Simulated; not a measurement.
# CdC2 (built on the sites of a database entry of MgC2), mode at Γ of 79.6i cm⁻¹, pattern of space group no. 38: energy from the parent against largest atomic shift, fitted and tested on a withheld row

System: CdC2 (built on the sites of a database entry of MgC2), mode at Γ of 79.6i cm⁻¹, pattern of space group no. 38, 2 Cd and 4 C in the cell. Cell as run: a = 3.965, b = 3.965, c = 5.913 Å, angles 90.0, 90.0, 90.0°, 6 atoms. From the study “CdC2 (built on the sites of a database entry of MgC2): following an unstable mode”.

Method: DFT PBE, scalar-relativistic, plane waves, norm-conserving pseudopotentials. Settings shared by all rows: cutoff 1115.67 eV. Each path keeps the symmetry of its pattern, so a lower phase may lie along a pattern not tried. The q mesh stands for a supercell only 7.9 Å across, so branches between the solved wavevectors are rough. The starting cell was built on a prototype and not taken from a measurement, so the phase need not exist.

Computed values, one withheld:

```tsv
largest atomic shift (Å)	energy from the parent (meV/atom)
0	0.00
0.04	-0.11
0.08	?
0.14	-1.07
0.22	-1.35
0.32	2.39
0.45	25.17
```

What energy from the parent should the row at largest atomic shift = 0.08 Å hold? Fit a suitable law to the other rows.

**Law.** Measured from the parent, where it is zero, the energy is expanded in even powers of the amplitude, as for a mode whose two signs are alike. In symbols, E = c2 u² + c4 u⁴ + c6 u⁶, with energy from the parent in meV/atom.

**Fit.** Least squares on 5 rows gives c2 = -72.0339, c4 = 892.485 and c6 = 380.474.

```tsv
largest atomic shift (Å)	computed	fit	computed − fit
0.04	-0.11	-0.113	0.003
0.14	-1.07	-1.066	-0.004
0.22	-1.35	-1.353	0.003
0.32	2.39	2.391	-0.001
0.45	25.17	25.170	0.000
```

The quadratic term is negative, so the parent is unstable along this mode; the fit's minimum lies at u = 0.198 Å, 1.43 meV/atom down.

**Prediction.** At largest atomic shift = 0.08 Å the law predicts -0.424 meV/atom. The computed value is -0.43 meV/atom, within one unit of its last digit of the prediction. The row lies between fitted rows, so this is an interpolation. The miss is of the size of the rounding of the printed values.

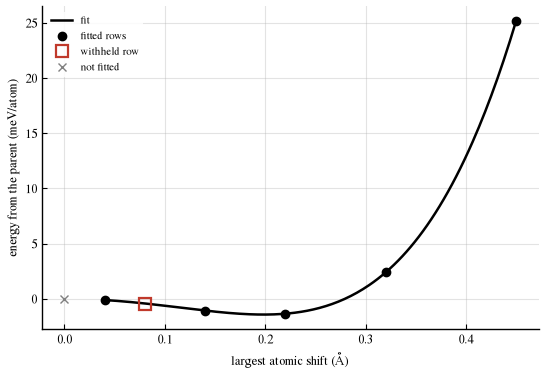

The rows, the fitted law and the withheld row.

Measured cost of this study's runs, whether or not they are used above (PBE, CdC2, 6 atoms, cutoff 1115.7 eV), all on 8 threads of Intel Xeon 6975P-C (Granite Rapids), shared host:

| run | k-mesh | q-mesh | runs | wall time |
| --- | --- | --- | --- | --- |
| SCF | 4×4×4 | – | 1 | 0.75 s |
| cell relaxation | 6×6×4 | – | 2 | 6.3 to 11 s each |
| cell relaxation | 8×8×4 | – | 2 | 4.8 to 31 s each |
| DFPT phonons | 8×8×4 | – | 1 | 83 s |
| DFPT phonons | 8×8×4 | 2×2×2 | 1 | 3.1 min |
| SCF | 8×8×4 | – | 14 | 2 to 6.4 s each |
| cell relaxation | 4×6×6 | – | 1 | 7.5 s |
| DFPT phonons | 4×6×6 | – | 1 | 84 s |

[Logs are printed without paths, hosts, clocks, repeated set-up lines and the standing remarks that a program may print on its own settings, such as how far it seeks lower states.]

[Hosts, paths, dates, database ids (printed as entryN), source tags and the programs' standing remarks are cut or masked in the printed files.]
